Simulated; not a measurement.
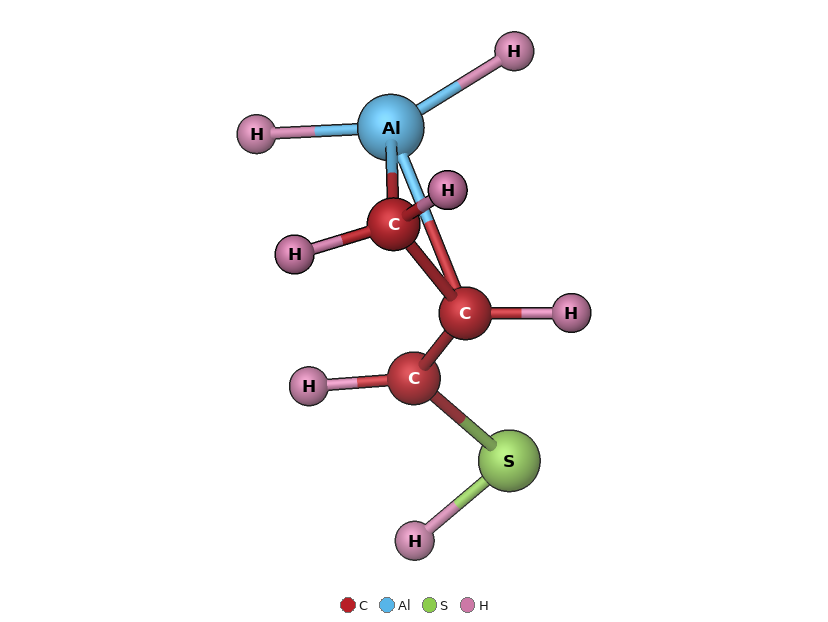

(Drawn from a calculation with the program.)

Every bond is drawn as one stick, whatever its order.

Describe the molecule.

Formula C₃H₇AlS. The point group is C1. Coordination, clear cases only: 1 C trigonal planar; 1 S bent.

Cost: the run behind this (12 atoms in its input) took 57 s on 4 threads of Arm Neoverse V2. The host was shared with other jobs. The program was a development build.
